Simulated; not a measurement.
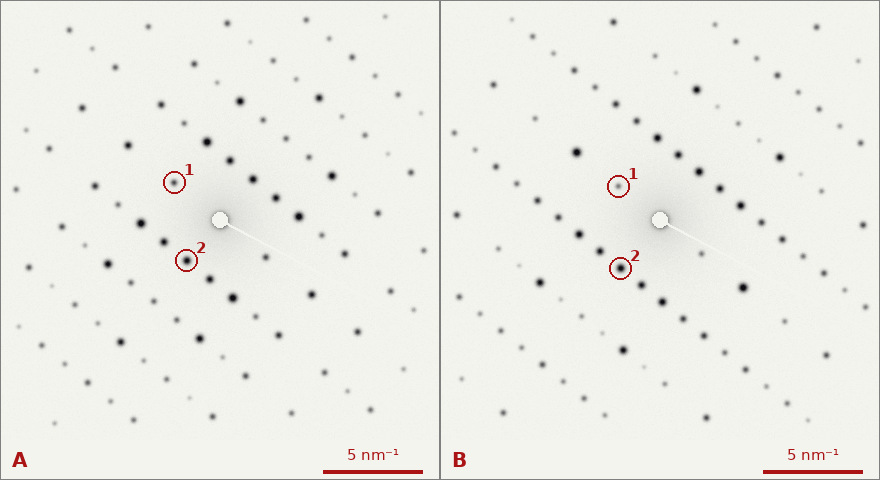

Kinematic electron diffraction patterns (200 kV, B = 0.5 Å², same scale) along [101] of the run's own cell, for the start and the end of one relaxation of BiCl2 with the program, DFT PBE, scalar-relativistic, plane waves, PAW. k mesh 6×6×8. The start is a generated model structure, and the relaxation ends in the nearest stationary point of its symmetry, not necessarily the ground state. Spot 1 is 0 -2 0 and spot 2 is 1 0 -1 in both.

Start structure:

```
Bi Cl
1.0
     6.64467    0.00000    0.00000
     0.00000    6.64467    0.00000
     0.00000    0.00000    4.54168
Bi Cl
2 4
Cartesian
  0.0000 0.0000 0.0000
  3.3223 3.3223 2.2708
  2.0265 2.0265 0.0000
  4.6182 4.6182 0.0000
  5.3488 1.2959 2.2708
  1.2959 5.3488 2.2708
```

> Which pattern belongs to the start structure, and which to the relaxed one?

A is the start: its cell gives d(1) = 3.322 Å, d(2) = 3.750 Å and an angle of 90.0°. B is the relaxed structure, with d(1) = 3.665 Å (+10.3 %), d(2) = 3.164 Å (-15.6 %) and 90.0°.

> Name reflections whose intensity changes strongly on relaxation.

1 5 -1 comes into sight; 0 6 0 goes from 22 to 2.9 % of the strongest spot; 2 4 -2 goes from 14 to 2.4 % of the strongest spot; 1 3 -1 goes from 5.7 to 20 % of the strongest spot.

> What did the relaxation do to the structure and the energy?

The volume changed by -6.0 % to 31.42 Å³ an atom; with the mean shift removed, the atoms moved by up to 0.42 Å relative to the cell; the space group stayed P4_2/mnm (No. 136); the free energy fell by 110 meV an atom. Relaxed cell: a = 7.331 Å, b = 7.331 Å, c = 3.508 Å, α = 90.00°, β = 90.00°, γ = 90.00°.

Timing: the PBE cell relaxation behind this (6 atoms in its input) took 4.3 min (wall time) on one thread of Intel Xeon Platinum 8488C (Sapphire Rapids), with a peak memory of 0.62 GiB. Launch command: `dft run input.yaml --threads 1 --pin off --max-ram 2560MiB --backend cpu --events-out ev --progress --plain --runs-dir out`. The host was shared, so the time is rough. The program was a development build.
